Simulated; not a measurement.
# In on the Ga site in GaN: how the atoms around it move

In on the Ga site in GaN, a crystal with space group F4̄3m: neutral, in a supercell of 54 atoms. The atoms were relaxed with r²SCAN.

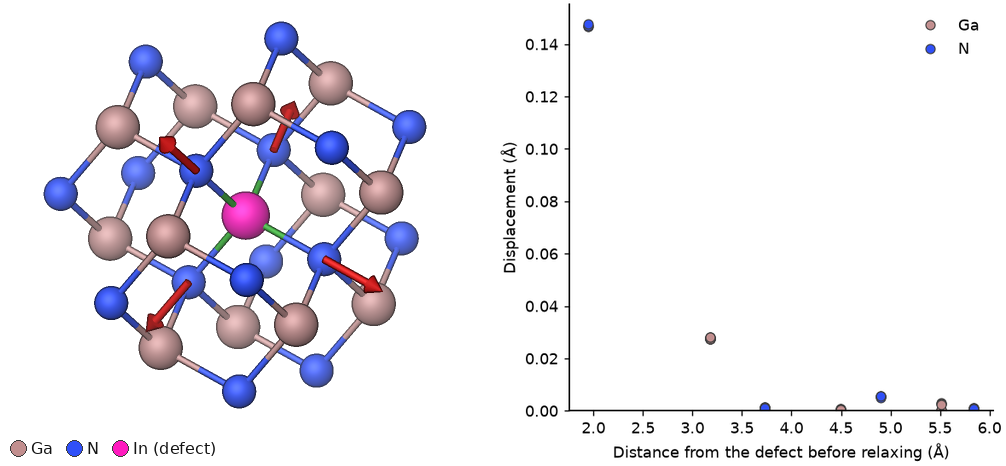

Left: the surroundings of the defect before relaxing, with arrows 10 times as long as the displacements. Right: how far each other atom moves.

The nearest neighbours of the In atom are four N. Their distance from it grows from 1.95 to 2.09 Å on average. The largest displacement of another atom is 0.15 Å; beyond 4.8 Å, half the shortest distance between a defect and its periodic image, no atom moves by more than 0.01 Å.

Run time: 5 min on 4 threads of Arm Neoverse V1, shared host (relaxation of atoms, r2SCAN, InGa26N27, 54 atoms, k-mesh 2×2×2, cutoff 500 eV).
